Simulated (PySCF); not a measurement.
# C4H9NSi2: a tour of settings

Aim: see how C4H9NSi2 (`N#C[C@@H]1CC[SiH2][SiH2]1`) answers to the choice of functional, basis, grid and SCF options.

The runs use PySCF 2.14.0, with density-fitted response routines of our own; the level of theory stands in each step. All values are computed, except where a source is named. Atoms count from 0, in the outputs and in this text.

### Step 1. The molecule as given

16 atoms, charge 0, multiplicity 1; geometry from: GFN2-xTB.

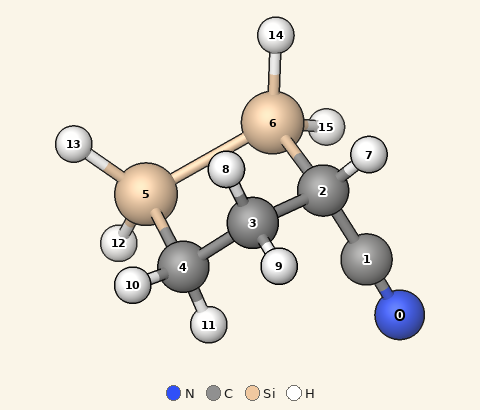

As it starts; nitrogen blue, carbon grey, silicon light orange, hydrogen white, atoms numbered; sticks join atoms by distance.

### Step 2. Shielding tensors: PBE0/pcSseg-1

Job settings and geometry (Å):

```
{"job": {"kind": "nmr", "xc": "PBE0", "basis": "pcSseg-1"}, "charge": 0, "multiplicity": 1}
N     -1.911411    -0.836119     2.231016
C     -1.638097    -0.569713     1.150547
C     -1.261769    -0.212293    -0.179345
C     -0.127782    -1.123868    -0.676306
C      1.161481    -0.892121     0.112566
Si     1.581192     0.977835     0.114233
Si    -0.623615     1.623325    -0.177581
H     -2.142941    -0.331374    -0.816263
H      0.045484    -0.915241    -1.736267
H     -0.433228    -2.172079    -0.593977
H      1.959834    -1.504536    -0.307001
H      1.009814    -1.234147     1.138732
H      2.265077     1.355416     1.353146
H      2.481793     1.290568    -1.004198
H     -1.024092     2.187744    -1.474620
H     -1.349340     2.365545     0.853907
```

Method: GIAO PBE0/pcSseg-1 NMR shielding, non-relativistic, gas phase.

Run with:

```bash
$ OMP_NUM_THREADS=1 python probes_run.py task.json out
```

One launch serves the whole session: the jobs run in the order shown.

The log of the run:

```text
coarse grid: 14240 points
cycle   1  E = -790.9202329434  dE =  7.110e-01  |g| = 4.715e-01  |ddm| = 3.667e+00
cycle   2  E = -790.8020141425  dE =  1.182e-01  |g| = 8.748e-01  |ddm| = 1.210e+00
cycle   3  E = -790.9724111718  dE = -1.704e-01  |g| = 1.514e-01  |ddm| = 7.909e-01
cycle   4  E = -790.9773564953  dE = -4.945e-03  |g| = 4.713e-02  |ddm| = 1.553e-01
cycle   5  E = -790.9778892534  dE = -5.328e-04  |g| = 9.535e-03  |ddm| = 5.382e-02
cycle   6  E = -790.9779121950  dE = -2.294e-05  |g| = 1.958e-03  |ddm| = 1.250e-02
cycle   7  E = -790.9779132577  dE = -1.063e-06  |g| = 4.355e-04  |ddm| = 3.044e-03
final grid: 128024 points
cycle   8  E = -791.0182090594  dE = -2.524e-05  |g| = 6.212e-03  |ddm| = 2.585e-02
cycle   9  E = -791.0182031310  dE =  5.928e-06  |g| = 7.767e-03  |ddm| = 1.353e-02
cycle  10  E = -791.0182189544  dE = -1.582e-05  |g| = 6.821e-04  |ddm| = 7.767e-03
cycle  11  E = -791.0182190237  dE = -6.926e-08  |g| = 4.440e-04  |ddm| = 9.830e-04
cycle  12  E = -791.0182190634  dE = -3.969e-08  |g| = 1.029e-04  |ddm| = 3.489e-04
cycle  13  E = -791.0182190657  dE = -2.327e-09  |g| = 2.545e-05  |ddm| = 1.070e-04
cycle  14  E = -791.0182190659  dE = -1.578e-10  |g| = 4.681e-06  |ddm| = 3.305e-05
converged SCF energy = -791.0182190659

GIAO shielding tensors (ppm)
atom      isotropic    diamagn.    paramagn.     s11        s22        s33       span
  0 N      -32.858     340.977    -373.835   -209.130   -171.829    282.386    491.516
  1 C       60.137     261.071    -200.934    -64.456    -49.795    294.664    359.120
  2 C      172.834     255.131     -82.297    163.931    166.868    187.702     23.771
  3 C      154.788     247.807     -93.018    136.314    158.693    169.359     33.045
  4 C      175.870     252.765     -76.895    158.303    175.398    193.908     35.605
  5 Si     422.110     880.060    -457.950    390.871    403.978    471.482     80.611
  6 Si     406.786     880.246    -473.460    360.927    397.454    461.978    101.052
  7 H       29.289      29.817      -0.528     25.048     26.081     36.740     11.692
  8 H       30.443      31.697      -1.254     25.729     28.098     37.502     11.773
  9 H       29.157      30.476      -1.319     23.370     27.420     36.681     13.311
 10 H       30.256      30.114       0.141     24.495     27.685     38.586     14.091
 11 H       30.269      31.936      -1.666     25.507     28.266     37.034     11.527
 12 H       27.645      28.777      -1.132     24.161     24.845     33.928      9.767
 13 H       27.859      28.781      -0.922     24.185     25.086     34.307     10.122
 14 H       27.658      29.120      -1.462     23.971     24.916     34.086     10.114
 15 H       27.585      28.849      -1.264     23.803     25.654     33.297      9.494
```

Run time: 28 s. Hardware: 1 thread of Arm Neoverse V2, shared host; peak memory 0.82 GiB.

Shifts follow as δ = σ(reference) − σ, with reference shieldings (ppm) from runs at the same level and on the same kind of geometry: 1H TMS 31.72, 13C TMS 186.9, 29Si TMS 349.2, 15N NH3 267.7. The references are single molecules in the gas phase, so shifts against H2O, NH3, PH3, H3PO4 or CFCl3 are not on the usual liquid scales and can be off by tens of ppm.

```
atoms                                                  environment  σ (ppm)  δ (ppm)  δ scaled to CDCl3
   C1                                               nitrile carbon     60.1    126.8              121.8
   C3                                            sp3 CH2 in a ring    154.8     32.1               29.5
   C2                          sp3 CH bonded to Si, α to a nitrile    172.8     14.1               11.8
   C4                                         sp3 CH2 bonded to Si    175.9     11.1                8.9
  H15  hydrogen on a silicon bonded to C, Si, in a 5-membered ring    27.58     4.13                  –
  H12  hydrogen on a silicon bonded to C, Si, in a 5-membered ring    27.64     4.07                  –
  H14  hydrogen on a silicon bonded to C, Si, in a 5-membered ring    27.66     4.06                  –
  H13  hydrogen on a silicon bonded to C, Si, in a 5-membered ring    27.86     3.86                  –
   H9                             hydrogen on an sp3 CH2 in a ring    29.16     2.56               2.52
   H7           hydrogen on an sp3 CH bonded to Si, α to a nitrile    29.29     2.43               2.39
  H10                          hydrogen on an sp3 CH2 bonded to Si    30.26     1.46               1.48
  H11                          hydrogen on an sp3 CH2 bonded to Si    30.27     1.45               1.47
   H8                             hydrogen on an sp3 CH2 in a ring    30.44     1.27               1.31
   N0                                             nitrile nitrogen    -32.9    300.6                  –
  Si6           silicon bonded to C, Si, 2 H, in a 5-membered ring    406.8    -57.6                  –
  Si5           silicon bonded to C, Si, 2 H, in a 5-membered ring    422.1    -73.0                  –
```

The scaled column applies a straight-line fit of computed shieldings to shifts measured in CDCl3 (root-mean-square error 0.16 ppm for H, 1.9 ppm for C).

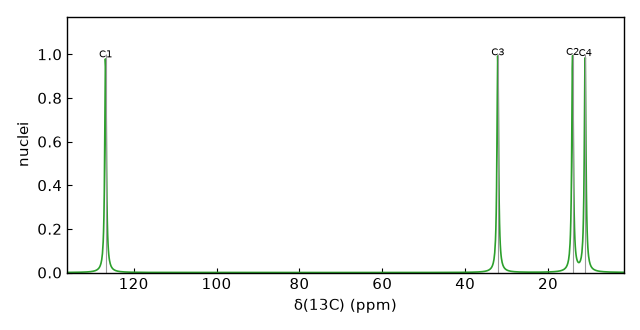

13C lines at the computed shifts, without couplings. Lines are broadened to a width of 0.46 ppm (Lorentzian).

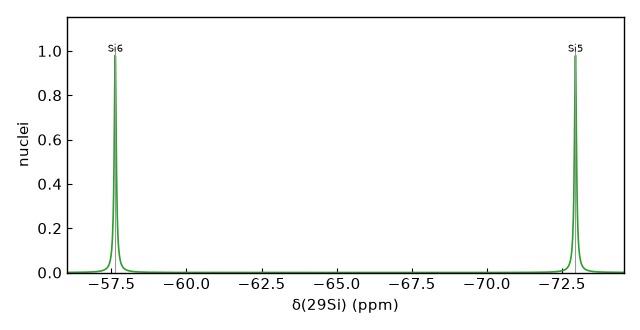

29Si lines at the computed shifts, without couplings. Lines are broadened to a width of 0.08 ppm (Lorentzian).

Charges from the same density, by scheme (e):

| atoms | Mulliken | IAO | Hirshfeld | ESP fit |
| --- | --- | --- | --- | --- |
| N0 | -0.25 | -0.27 | -0.24 | -0.50 |
| C1 | 0.12 | 0.13 | 0.08 | 0.39 |
| C2 | -0.55 | -0.40 | -0.09 | -0.21 |
| C3 | -0.18 | -0.24 | -0.06 | -0.09 |
| C4 | -0.51 | -0.53 | -0.16 | -0.19 |
| Si5 | 0.34 | 0.44 | 0.25 | 0.23 |
| Si6 | 0.36 | 0.44 | 0.26 | 0.21 |

ESP fit charges:

N0 -0.50; C1 0.39; C2 -0.21; C3 -0.09; C4 -0.19; Si5 0.23; Si6 0.21; H7 0.12; H8 0.07; H9 0.06; H10 0.07; H11 0.09; H12 -0.07; H13 -0.08; H14 -0.07; H15 -0.05

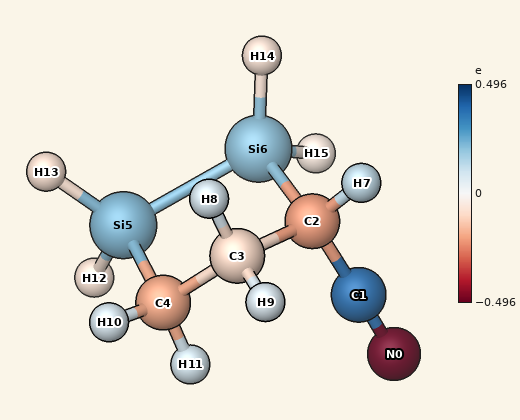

ESP fit charges, as colours on the atoms.

Mayer bond orders: N0–C1 3.04, C1–C2 0.99, C2–C3 1.00, C3–C4 1.02, C4–Si5 0.90, Si5–Si6 0.91, Si6–C2 0.80.

Ring of atoms C2, C3, C4, Si5, Si6: NICS(0) -4.8, NICS(1) -4.0, NICS(1)zz -2.4 ppm (means of both faces). The ring holds saturated atoms, so no π current runs round it: these values come from its σ bonds, any local π bonds and neighbouring rings, and say nothing of aromaticity.

The fields below are evaluated on a grid from the run's orbitals.

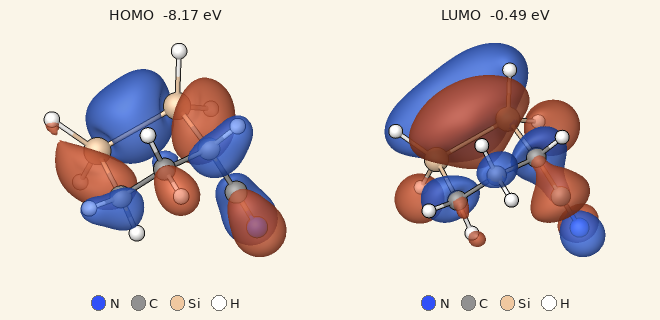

Frontier orbitals at PBE0/pcSseg-1; each surface holds 70 % of the orbital's density, blue and red mark the sign.

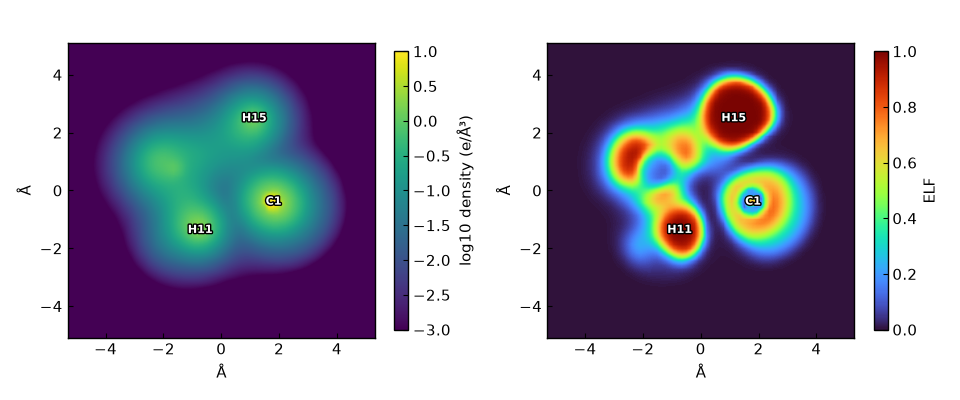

Density (left) and ELF (right) in a plane through or near 3 of the atoms.

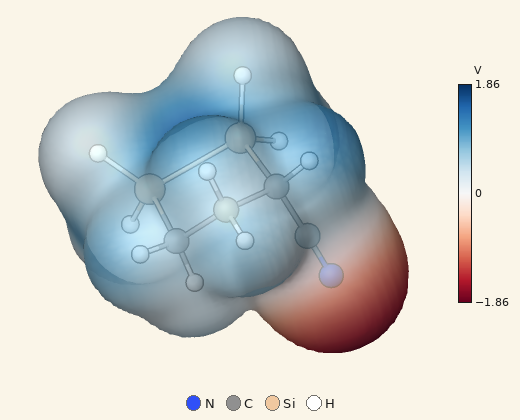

Electrostatic potential on the surface of density 0.002 e/bohr³; red is low, blue high. It runs from -1.86 V near N0 to 1.29 V near Si6.

### Step 3. TDDFT and polarisability: PBE0/def2-SVPD

Same as in step 2 but for these lines:

```diff
@@ -1,2 +1,2 @@
-{"job": {"kind": "nmr", "xc": "PBE0", "basis": "pcSseg-1"}, "charge": 0, "multiplicity": 1}
+{"job": {"kind": "uv", "xc": "PBE0", "basis": "def2-SVPD", "nstates": 6, "ntriplets": 2}, "charge": 0, "multiplicity": 1}
 N     -1.911411    -0.836119     2.231016
```

Level: TDDFT PBE0/def2-SVPD, vertical, gas phase, core orbitals frozen in the response.

The log of the run:

```text
coarse grid: 14240 points
cycle   1  E = -790.5852638916  dE =  6.645e-01  |g| = 4.526e-01  |ddm| = 5.256e+00
cycle   2  E = -790.4674196844  dE =  1.178e-01  |g| = 8.572e-01  |ddm| = 1.773e+00
cycle   3  E = -790.6351946128  dE = -1.678e-01  |g| = 1.420e-01  |ddm| = 1.221e+00
cycle   4  E = -790.6396509055  dE = -4.456e-03  |g| = 4.741e-02  |ddm| = 2.130e-01
cycle   5  E = -790.6402159914  dE = -5.651e-04  |g| = 8.765e-03  |ddm| = 8.230e-02
cycle   6  E = -790.6402378582  dE = -2.187e-05  |g| = 1.848e-03  |ddm| = 2.261e-02
cycle   7  E = -790.6402388835  dE = -1.025e-06  |g| = 4.239e-04  |ddm| = 5.180e-03
final grid: 128024 points
cycle   8  E = -790.7406691019  dE = -2.543e-05  |g| = 6.042e-03  |ddm| = 1.073e-01
cycle   9  E = -790.7406627733  dE =  6.329e-06  |g| = 7.723e-03  |ddm| = 1.976e-02
cycle  10  E = -790.7406790067  dE = -1.623e-05  |g| = 5.747e-04  |ddm| = 1.084e-02
cycle  11  E = -790.7406790732  dE = -6.654e-08  |g| = 3.466e-04  |ddm| = 1.608e-03
cycle  12  E = -790.7406790973  dE = -2.408e-08  |g| = 1.072e-04  |ddm| = 4.799e-04
cycle  13  E = -790.7406790999  dE = -2.567e-09  |g| = 2.590e-05  |ddm| = 1.986e-04
cycle  14  E = -790.7406791001  dE = -1.965e-10  |g| = 3.980e-06  |ddm| = 5.914e-05
converged SCF energy = -790.7406791001

Static polarisability (au): isotropic 101.788, principal 92.639 101.842 110.882

Singlet excitations
state   eV       nm        f      main configurations
  1   6.3803    194.3   0.00722   H->L+1 0.61, H->L 0.35
  2   6.5502    189.3   0.07907   H->L 0.59, H->L+1 0.34
  3   7.1319    173.8   0.02124   H-1->L+1 0.73
  4   7.1661    173.0   0.01896   H-1->L 0.87
  5   7.3207    169.4   0.10120   H->L+2 0.79
  6   7.3952    167.7   0.02950   H-2->L 0.66, H->L+2 0.10

Triplet excitations (Tamm-Dancoff, eV): 5.7095 5.8097
```

Wall time 40 s (1 thread of Arm Neoverse V2, shared host); peak memory 0.9 GiB.

The orbitals next to the gap, with their largest atomic shares:

```
orbital     eV                         atoms
 HOMO−3  -9.37     N0 22 %, C1 16 %, C3 11 %
 HOMO−2  -9.17    N0 20 %, Si5 14 %, C1 14 %
 HOMO−1  -8.85     N0 19 %, C4 16 %, C1 13 %
   HOMO  -8.13   Si6 23 %, Si5 20 %, C2 13 %
   LUMO  -0.52    Si6 28 %, Si5 20 %, C2 6 %
 LUMO+1  -0.41   Si6 26 %, Si5 21 %, H14 9 %
 LUMO+2   0.15  Si5 27 %, Si6 22 %, H13 10 %
```

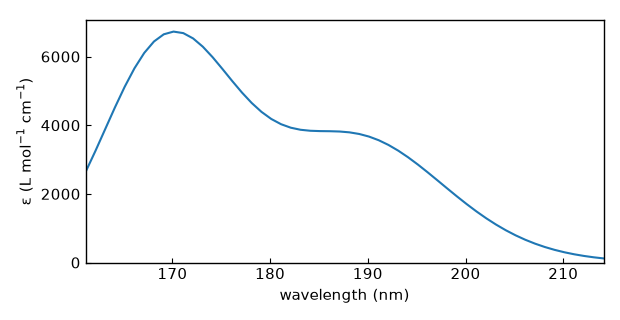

Absorption spectrum: each of the 6 states is a Gaussian band of 0.4 eV half-width at 1/e. Beyond the last state computed it falls off for lack of states.

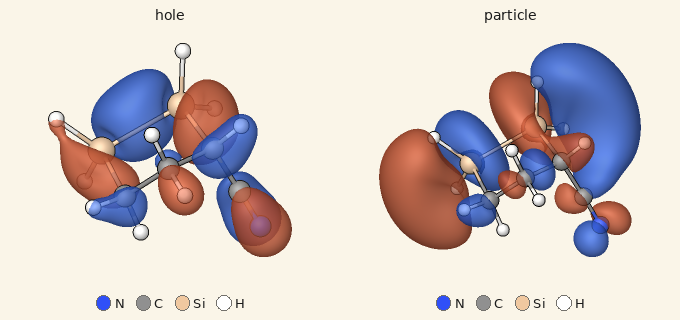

Leading natural transition orbitals of singlet state 5: the electron leaves the hole (left) for the particle orbital (right).

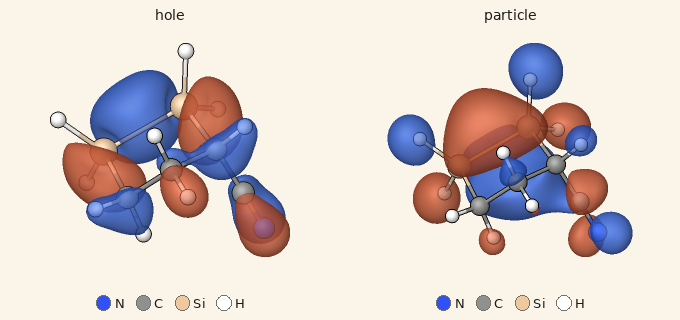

Leading natural transition orbitals of singlet state 1: the electron leaves the hole (left) for the particle orbital (right).

Further results of this job:

```csv
property,computed
dipole moment (D),4.01
polarisability (Å³),15.08
HOMO–LUMO gap (eV),7.60
−ε(HOMO) (eV),8.13
```

(Continued in part 2 of 3.)
